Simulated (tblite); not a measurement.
**Geometry relaxation, with input and output: C3H12SSi2**

- system: C3H12SSi2
- method: GFN2-xTB geometry optimisation, gas phase (tblite 0.8.0)

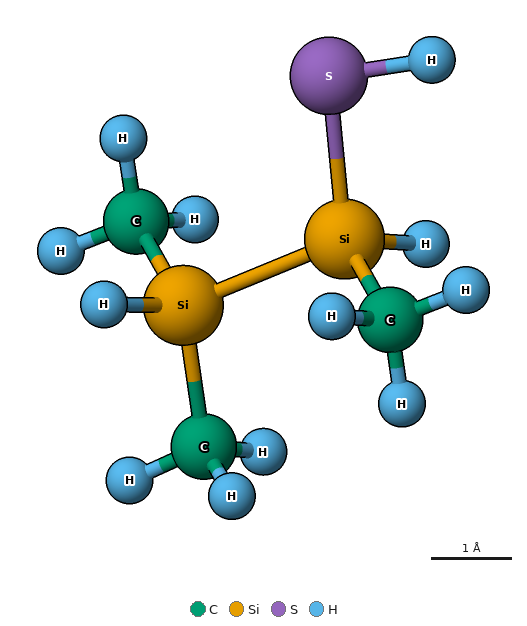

Figure 1. The input geometry (ball-and-stick view, seen at a tilt).

## The input
```
{"job": {"xc": "GFN2-xTB", "basis": "xTB", "kind": "relax"}, "charge": 0, "multiplicity": 1}
C      1.625100    -1.491300     0.381600
Si     0.911200    -0.036700    -0.550500
C      2.004600     1.451400    -0.378000
Si    -1.178000     0.445500     0.322800
C     -2.291000    -1.017100     0.108200
S     -2.046300     2.137400    -0.658000
H      2.607700    -1.748300    -0.005300
H      0.983900    -2.366700     0.286800
H      1.727000    -1.271600     1.450600
H      0.777600    -0.408100    -1.972300
H      1.582800     2.302500    -0.938600
H      2.993300     1.252500    -0.773500
H      2.100300     1.760800     0.674200
H     -1.051500     0.767500     1.771800
H     -2.411800    -1.262300    -0.955100
H     -1.902400    -1.899400     0.625500
H     -3.286400    -0.814500     0.509200
H     -3.154800     2.204700     0.089000
```

The first line tells a small driver script what to run in tblite; the rest is the geometry in Å.

Run on 1 CPU thread, shared host.

Launched with:
```bash
OMP_NUM_THREADS=1 python <driver script> task.json out
```

## The program's output
```
step      E/eV     max force
  0    -523.52303    1.379
  1    -523.59269    0.490
  2    -523.60515    0.256
  3    -523.61497    0.288
  4    -523.62751    0.400
  5    -523.63932    0.409
  6    -523.64718    0.238
  7    -523.65173    0.136
  8    -523.65438    0.158
  9    -523.65702    0.200
 10    -523.65989    0.187
 11    -523.66172    0.090
 12    -523.66263    0.060
 13    -523.66332    0.072
 14    -523.66415    0.108
 15    -523.66513    0.109
 16    -523.66617    0.074
 17    -523.66712    0.061
 18    -523.66792    0.071
 19    -523.66857    0.078
 20    -523.66910    0.060
 21    -523.66962    0.048
 22    -523.67017    0.060
 23    -523.67071    0.069
 24    -523.67117    0.050
 25    -523.67156    0.040
 26    -523.67156    0.040
 27    -523.67175    0.031
 28    -523.67218    0.030
 29    -523.67227    0.029
 30    -523.67256    0.028
 31    -523.67267    0.032
 32    -523.67282    0.029
 33    -523.67296    0.029
 34    -523.67314    0.031
 35    -523.67329    0.030
 36    -523.67341    0.023
 37    -523.67351    0.025
 38    -523.67362    0.029
 39    -523.67375    0.038
 40    -523.67392    0.042
 41    -523.67409    0.034
 42    -523.67423    0.034
 43    -523.67438    0.038
 44    -523.67457    0.064
 45    -523.67487    0.077
 46    -523.67521    0.059
 47    -523.67547    0.050
 48    -523.67562    0.030
 49    -523.67575    0.044
 50    -523.67595    0.055
 51    -523.67621    0.059
 52    -523.67644    0.052
 53    -523.67658    0.027
 54    -523.67667    0.031
 55    -523.67674    0.029
 56    -523.67680    0.024
 57    -523.67684    0.015
 58    -523.67687    0.018
 59    -523.67692    0.029
 60    -523.67701    0.037
 61    -523.67712    0.035
 62    -523.67722    0.024
 63    -523.67729    0.017
 64    -523.67734    0.013
 65    -523.67738    0.016
 66    -523.67742    0.020
 67    -523.67747    0.021
 68    -523.67753    0.020
 69    -523.67761    0.023
 70    -523.67769    0.021
 71    -523.67773    0.019
 72    -523.67775    0.016
 73    -523.67778    0.025
 74    -523.67782    0.024
 75    -523.67787    0.018
 76    -523.67790    0.020
 77    -523.67793    0.016
 78    -523.67796    0.016
 79    -523.67799    0.016
 80    -523.67801    0.010
 81    -523.67803    0.011
 82    -523.67804    0.010
 83    -523.67806    0.013
 84    -523.67807    0.011
 85    -523.67808    0.008
 86    -523.67808    0.006
 87    -523.67809    0.007
 88    -523.67809    0.007
 89    -523.67810    0.005
 90    -523.67810    0.003
```

## Trajectory as extended XYZ (Å, eV, eV/Å), 12 frames, from step=0 to step=90
```
18
Properties=species:S:1:pos:R:3:forces:R:3 step=0 energy=-523.52303
C     1.6251   -1.4913    0.3816    0.2000  -0.4410   0.4750
Si    0.9112   -0.0367   -0.5505   -1.0420  -0.1250  -0.4870
C     2.0046    1.4514   -0.3780    0.2960   1.0920   0.1280
Si   -1.1780    0.4455    0.3228    1.1830   0.3230   0.6310
C    -2.2910   -1.0171    0.1082   -0.8660  -0.8540  -0.1370
S    -2.0463    2.1374   -0.6580   -0.4040   0.3750   0.0590
H     2.6077   -1.7483   -0.0053   -0.0260  -0.0870   0.1050
H     0.9839   -2.3667    0.2868    0.1420   0.0470   0.0330
H     1.7270   -1.2716    1.4506    0.0180  -0.1020  -0.2920
H     0.7776   -0.4081   -1.9723    0.1330  -0.0290  -0.0580
H     1.5828    2.3025   -0.9386    0.2600  -0.3330   0.3000
H     2.9933    1.2525   -0.7735    0.1560   0.1320   0.0440
H     2.1003    1.7608    0.6742    0.0430  -0.0740  -0.4540
H    -1.0515    0.7675    1.7718   -0.2690   0.0650  -0.2500
H    -2.4118   -1.2623   -0.9551    0.0190  -0.0180   0.3420
H    -1.9024   -1.8994    0.6255   -0.1080   0.2210  -0.1900
H    -3.2864   -0.8145    0.5092    0.0320  -0.1590  -0.0710
H    -3.1548    2.2047    0.0890    0.2320  -0.0310  -0.1770
18
Properties=species:S:1:pos:R:3:forces:R:3 step=8 energy=-523.65438
C     1.6301   -1.5074    0.3787    0.0390  -0.0230  -0.0020
Si    0.9032   -0.0405   -0.5969   -0.0580   0.0350   0.0460
C     2.0311    1.4774   -0.3964    0.0350   0.0330   0.0010
Si   -1.1571    0.4439    0.3623    0.0840  -0.0730   0.0560
C    -2.3358   -1.0289    0.1229   -0.0200  -0.0530  -0.0040
S    -2.0409    2.1658   -0.6314   -0.0150   0.0240   0.0520
H     2.6161   -1.7759    0.0151    0.0420  -0.0080  -0.0430
H     1.0067   -2.3930    0.3004   -0.0210   0.0170  -0.0340
H     1.7336   -1.2812    1.4365   -0.0310   0.0550  -0.0100
H     0.8129   -0.4246   -2.0250    0.0600   0.0340   0.0980
H     1.6221    2.3321   -0.9277    0.0240  -0.0170  -0.0440
H     3.0354    1.2996   -0.7678    0.0140   0.0020  -0.0500
H     2.1210    1.7697    0.6469   -0.0120  -0.0460   0.0200
H    -1.1333    0.8161    1.7932   -0.0970  -0.0090  -0.1240
H    -2.4296   -1.2765   -0.9313   -0.0380   0.0470  -0.0350
H    -1.9327   -1.9079    0.6147   -0.0250  -0.0170   0.0790
H    -3.3360   -0.8569    0.5099   -0.0040   0.0160   0.0230
H    -3.1556    2.1944    0.0844    0.0250  -0.0150  -0.0310
18
Properties=species:S:1:pos:R:3:forces:R:3 step=16 energy=-523.66617
C     1.6400   -1.5031    0.3710    0.0290  -0.0410   0.0390
Si    0.9126   -0.0302   -0.5851   -0.0330  -0.0030   0.0020
C     2.0456    1.4805   -0.4030    0.0370   0.0600   0.0220
Si   -1.1556    0.4237    0.3633   -0.0570   0.0390   0.0230
C    -2.3509   -1.0388    0.1309   -0.0170  -0.0270  -0.0150
S    -2.0229    2.1717   -0.6119   -0.0080  -0.0320   0.0080
H     2.6248   -1.7787    0.0097    0.0350   0.0250  -0.0310
H     1.0103   -2.3830    0.2852   -0.0250  -0.0060  -0.0040
H     1.7356   -1.2728    1.4277    0.0080  -0.0090   0.0380
H     0.8468   -0.4107   -2.0061   -0.0060  -0.0020  -0.0670
H     1.6389    2.3335   -0.9368   -0.0070   0.0170  -0.0210
H     3.0470    1.3018   -0.7811    0.0210  -0.0290  -0.0230
H     2.1358    1.7664    0.6408    0.0300   0.0270   0.0390
H    -1.1988    0.8197    1.7811    0.0010  -0.0350   0.0050
H    -2.4530   -1.2792   -0.9242   -0.0400  -0.0010  -0.0140
H    -1.9639   -1.9237    0.6269   -0.0090   0.0060   0.0270
H    -3.3468   -0.8496    0.5233    0.0110   0.0240   0.0010
H    -3.1545    2.1785    0.0767    0.0300  -0.0130  -0.0280
18
Properties=species:S:1:pos:R:3:forces:R:3 step=24 energy=-523.67117
C     1.6499   -1.4973    0.3733    0.0060  -0.0180   0.0070
Si    0.9161   -0.0197   -0.5753   -0.0090   0.0030   0.0250
C     2.0591    1.4885   -0.3989    0.0230   0.0230  -0.0110
Si   -1.1634    0.4097    0.3658   -0.0200   0.0370  -0.0060
C    -2.3704   -1.0443    0.1307   -0.0190   0.0170   0.0160
S    -2.0117    2.1632   -0.6170   -0.0010  -0.0450   0.0210
H     2.6334   -1.7619   -0.0015    0.0040  -0.0050   0.0010
H     1.0166   -2.3741    0.2773    0.0160  -0.0180  -0.0100
H     1.7505   -1.2867    1.4344    0.0060   0.0220  -0.0090
H     0.8602   -0.3904   -2.0050   -0.0130   0.0110   0.0200
H     1.6562    2.3388   -0.9408   -0.0060   0.0150   0.0040
H     3.0506    1.2887   -0.7938    0.0270  -0.0030  -0.0040
H     2.1735    1.7881    0.6397   -0.0070  -0.0150  -0.0040
H    -1.2349    0.7901    1.7882    0.0250  -0.0200  -0.0210
H    -2.4943   -1.2913   -0.9211    0.0110  -0.0040   0.0290
H    -1.9937   -1.9265    0.6403   -0.0190   0.0010  -0.0310
H    -3.3561   -0.8288    0.5344   -0.0260  -0.0060  -0.0010
H    -3.1503    2.1603    0.0577    0.0020   0.0040  -0.0260
18
Properties=species:S:1:pos:R:3:forces:R:3 step=32 energy=-523.67282
C     1.6534   -1.4986    0.3726    0.0120   0.0000   0.0020
Si    0.9178   -0.0170   -0.5683   -0.0250   0.0010  -0.0060
C     2.0647    1.4905   -0.4013    0.0020   0.0010   0.0110
Si   -1.1671    0.4079    0.3660    0.0080   0.0010   0.0200
C    -2.3801   -1.0417    0.1348    0.0030  -0.0020  -0.0070
S    -2.0119    2.1574   -0.6199    0.0000  -0.0100   0.0040
H     2.6371   -1.7614   -0.0021    0.0190   0.0070  -0.0070
H     1.0247   -2.3786    0.2752    0.0000   0.0030   0.0060
H     1.7546   -1.2834    1.4324    0.0040  -0.0100   0.0110
H     0.8536   -0.3840   -1.9965   -0.0090  -0.0020  -0.0170
H     1.6598    2.3428   -0.9389    0.0050  -0.0010  -0.0030
H     3.0569    1.2904   -0.7957    0.0000   0.0010  -0.0060
H     2.1776    1.7860    0.6381    0.0130   0.0070   0.0160
H    -1.2263    0.7826    1.7895    0.0090  -0.0020  -0.0080
H    -2.4971   -1.2897   -0.9168   -0.0230   0.0120  -0.0140
H    -2.0040   -1.9278    0.6369   -0.0140  -0.0010   0.0210
H    -3.3679   -0.8284    0.5355    0.0010  -0.0010  -0.0050
H    -3.1546    2.1592    0.0470   -0.0040  -0.0030  -0.0160
18
Properties=species:S:1:pos:R:3:forces:R:3 step=40 energy=-523.67392
C     1.6632   -1.4968    0.3724    0.0010   0.0090  -0.0080
Si    0.9177   -0.0169   -0.5665   -0.0200   0.0020   0.0030
C     2.0682    1.4903   -0.3976   -0.0090  -0.0140  -0.0030
Si   -1.1685    0.4018    0.3720    0.0370   0.0010   0.0190
C    -2.3904   -1.0393    0.1365   -0.0070  -0.0050   0.0000
S    -2.0098    2.1473   -0.6208   -0.0050   0.0240  -0.0080
H     2.6483   -1.7525   -0.0048    0.0020   0.0010  -0.0030
H     1.0376   -2.3792    0.2746    0.0120   0.0010  -0.0020
H     1.7649   -1.2854    1.4333    0.0020   0.0030  -0.0070
H     0.8385   -0.3798   -1.9975    0.0130   0.0050   0.0250
H     1.6628    2.3440   -0.9332    0.0050  -0.0040   0.0060
H     3.0582    1.2887   -0.7977   -0.0070   0.0010  -0.0020
H     2.1881    1.7847    0.6420   -0.0020  -0.0080  -0.0060
H    -1.2109    0.7798    1.7952   -0.0150  -0.0080  -0.0130
H    -2.5089   -1.2814   -0.9162   -0.0030  -0.0010  -0.0170
H    -2.0242   -1.9292    0.6384    0.0020  -0.0120   0.0100
H    -3.3784   -0.8223    0.5334   -0.0120   0.0220   0.0140
H    -3.1650    2.1528    0.0248    0.0070  -0.0190  -0.0070
18
Properties=species:S:1:pos:R:3:forces:R:3 step=49 energy=-523.67575
C     1.6866   -1.4901    0.3674   -0.0020  -0.0060  -0.0010
Si    0.9135   -0.0172   -0.5556   -0.0050  -0.0020  -0.0170
C     2.0691    1.4841   -0.3917    0.0010   0.0020  -0.0030
Si   -1.1700    0.3929    0.3830    0.0400   0.0030   0.0180
C    -2.4121   -1.0296    0.1417   -0.0110   0.0110   0.0030
S    -1.9951    2.1406   -0.6193   -0.0030   0.0170   0.0010
H     2.6732   -1.7247   -0.0191    0.0040  -0.0040   0.0030
H     1.0759   -2.3818    0.2666    0.0060  -0.0160   0.0050
H     1.7915   -1.2830    1.4286    0.0060  -0.0060   0.0020
H     0.8287   -0.3714   -1.9865    0.0060  -0.0100  -0.0110
H     1.6649    2.3443   -0.9166   -0.0040   0.0060   0.0030
H     3.0511    1.2752   -0.8070    0.0090   0.0130   0.0010
H     2.2054    1.7694    0.6481    0.0030   0.0030   0.0000
H    -1.2123    0.7691    1.8061   -0.0200  -0.0030  -0.0050
H    -2.5367   -1.2653   -0.9120   -0.0040   0.0000  -0.0070
H    -2.0718   -1.9306    0.6424    0.0120   0.0100   0.0070
H    -3.3927   -0.7827    0.5398   -0.0320  -0.0120   0.0050
H    -3.1779    2.1073   -0.0278   -0.0070  -0.0060  -0.0050
18
Properties=species:S:1:pos:R:3:forces:R:3 step=57 energy=-523.67684
C     1.7015   -1.4912    0.3632    0.0020  -0.0050   0.0010
Si    0.9142   -0.0215   -0.5554    0.0150  -0.0020   0.0020
C     2.0705    1.4814   -0.3902   -0.0010   0.0060   0.0030
Si   -1.1687    0.3906    0.3905    0.0040   0.0030   0.0000
C    -2.4291   -1.0169    0.1470    0.0020  -0.0030  -0.0030
S    -1.9850    2.1440   -0.6109   -0.0050   0.0120   0.0050
H     2.6900   -1.7129   -0.0266    0.0000  -0.0020   0.0010
H     1.1036   -2.3919    0.2645   -0.0040   0.0010  -0.0040
H     1.8087   -1.2850    1.4244    0.0010  -0.0020   0.0000
H     0.8293   -0.3741   -1.9877   -0.0020  -0.0040   0.0050
H     1.6632    2.3469   -0.9042   -0.0130  -0.0030  -0.0040
H     3.0511    1.2788   -0.8127   -0.0050   0.0010  -0.0040
H     2.2148    1.7597    0.6505   -0.0040  -0.0050   0.0070
H    -1.2268    0.7616    1.8142    0.0080   0.0010   0.0030
H    -2.5546   -1.2525   -0.9067   -0.0010  -0.0020  -0.0050
H    -2.0940   -1.9196    0.6482    0.0010  -0.0020   0.0030
H    -3.4098   -0.7656    0.5441    0.0050   0.0030   0.0020
H    -3.1877    2.0745   -0.0641   -0.0040   0.0030  -0.0110
18
Properties=species:S:1:pos:R:3:forces:R:3 step=65 energy=-523.67738
C     1.7106   -1.4957    0.3621   -0.0060  -0.0030   0.0020
Si    0.9176   -0.0264   -0.5527    0.0120  -0.0070  -0.0010
C     2.0668    1.4812   -0.3885   -0.0050   0.0030   0.0000
Si   -1.1657    0.3931    0.3914   -0.0130   0.0030  -0.0010
C    -2.4314   -1.0102    0.1473   -0.0010   0.0000   0.0020
S    -1.9796    2.1575   -0.5965    0.0010  -0.0030  -0.0010
H     2.6995   -1.7163   -0.0280   -0.0120   0.0060  -0.0010
H     1.1121   -2.3957    0.2593    0.0030  -0.0040   0.0060
H     1.8176   -1.2923    1.4239   -0.0030  -0.0060  -0.0030
H     0.8299   -0.3832   -1.9835   -0.0010  -0.0010  -0.0030
H     1.6473    2.3442   -0.8968   -0.0010   0.0070   0.0050
H     3.0464    1.2892   -0.8181   -0.0090  -0.0010  -0.0010
H     2.2139    1.7543    0.6534   -0.0010   0.0050  -0.0040
H    -1.2229    0.7585    1.8166    0.0110  -0.0020   0.0060
H    -2.5617   -1.2489   -0.9052    0.0070   0.0070   0.0020
H    -2.0992   -1.9129    0.6508    0.0030   0.0020  -0.0020
H    -3.4096   -0.7536    0.5472    0.0020   0.0010  -0.0010
H    -3.2005    2.0635   -0.0943    0.0130  -0.0070  -0.0050
18
Properties=species:S:1:pos:R:3:forces:R:3 step=73 energy=-523.67778
C     1.7148   -1.5012    0.3620   -0.0020   0.0040  -0.0020
Si    0.9172   -0.0314   -0.5496    0.0180  -0.0060   0.0000
C     2.0587    1.4829   -0.3864   -0.0020  -0.0030  -0.0010
Si   -1.1628    0.3949    0.3952   -0.0060   0.0030   0.0040
C    -2.4345   -1.0018    0.1493    0.0040   0.0060   0.0010
S    -1.9694    2.1658   -0.5877    0.0210  -0.0130  -0.0010
H     2.7036   -1.7142   -0.0328   -0.0070  -0.0020   0.0060
H     1.1220   -2.4051    0.2585   -0.0010   0.0110  -0.0020
H     1.8243   -1.3020    1.4245   -0.0030   0.0020  -0.0100
H     0.8302   -0.3905   -1.9802    0.0000   0.0040   0.0020
H     1.6311    2.3474   -0.8859   -0.0040  -0.0060  -0.0010
H     3.0352    1.2976   -0.8256   -0.0020   0.0050   0.0000
H     2.2135    1.7526    0.6552   -0.0010  -0.0050  -0.0030
H    -1.2093    0.7528    1.8226   -0.0010   0.0040   0.0070
H    -2.5640   -1.2379   -0.9039   -0.0010   0.0030   0.0070
H    -2.1047   -1.9060    0.6518   -0.0050   0.0040  -0.0050
H    -3.4113   -0.7409    0.5498    0.0020  -0.0070  -0.0050
H    -3.2033    2.0431   -0.1283   -0.0100  -0.0040   0.0030
18
Properties=species:S:1:pos:R:3:forces:R:3 step=81 energy=-523.67803
C     1.7187   -1.5036    0.3608   -0.0020   0.0000   0.0010
Si    0.9184   -0.0352   -0.5480    0.0030   0.0020  -0.0030
C     2.0534    1.4829   -0.3858    0.0010   0.0030   0.0000
Si   -1.1581    0.3943    0.4042   -0.0020  -0.0030  -0.0010
C    -2.4368   -0.9945    0.1517    0.0010  -0.0030   0.0010
S    -1.9577    2.1652   -0.5817    0.0100   0.0030  -0.0030
H     2.7076   -1.7150   -0.0338   -0.0020  -0.0050   0.0030
H     1.1259   -2.4070    0.2554    0.0010  -0.0020   0.0020
H     1.8271   -1.3049    1.4232    0.0000  -0.0010   0.0010
H     0.8305   -0.3926   -1.9786   -0.0040   0.0010  -0.0040
H     1.6156    2.3461   -0.8782    0.0000   0.0030   0.0000
H     3.0281    1.3070   -0.8324    0.0000   0.0020  -0.0020
H     2.2131    1.7481    0.6562    0.0010   0.0010   0.0000
H    -1.2015    0.7517    1.8320   -0.0040   0.0000   0.0000
H    -2.5657   -1.2260   -0.9025    0.0040   0.0030   0.0010
H    -2.1117   -1.9020    0.6508   -0.0030  -0.0050  -0.0010
H    -3.4139   -0.7326    0.5505    0.0040   0.0020   0.0030
H    -3.2017    2.0243   -0.1555   -0.0070  -0.0010   0.0020
18
Properties=species:S:1:pos:R:3:forces:R:3 step=90 energy=-523.67810
C     1.7166   -1.5048    0.3613   -0.0010   0.0010   0.0000
Si    0.9197   -0.0354   -0.5491    0.0000   0.0030   0.0000
C     2.0526    1.4847   -0.3869    0.0010   0.0000   0.0000
Si   -1.1558    0.3933    0.4057   -0.0020  -0.0020   0.0010
C    -2.4341   -0.9955    0.1524    0.0000   0.0000  -0.0010
S    -1.9542    2.1643   -0.5811    0.0010   0.0020  -0.0020
H     2.7056   -1.7198   -0.0311   -0.0010   0.0000   0.0010
H     1.1219   -2.4071    0.2565   -0.0010   0.0000   0.0000
H     1.8237   -1.3052    1.4237    0.0010  -0.0010   0.0000
H     0.8289   -0.3915   -1.9801    0.0000   0.0000   0.0010
H     1.6127    2.3478   -0.8779   -0.0010  -0.0010   0.0010
H     3.0272    1.3115   -0.8347    0.0000   0.0010  -0.0010
H     2.2126    1.7491    0.6553    0.0020   0.0010  -0.0010
H    -1.2025    0.7521    1.8330    0.0000  -0.0020   0.0020
H    -2.5624   -1.2236   -0.9026   -0.0020  -0.0020   0.0010
H    -2.1110   -1.9050    0.6492    0.0010   0.0020  -0.0010
H    -3.4109   -0.7328    0.5517    0.0010  -0.0010   0.0000
H    -3.1993    2.0241   -0.1568    0.0000  -0.0010   0.0000
```

## Summary

- outcome: converged
- total energy: −523.6781 eV
- wall time: 0.61 s
- peak memory: 0.18 GiB

Hardware used: one thread of Intel Xeon Platinum 8581C. The machine was shared with other jobs.
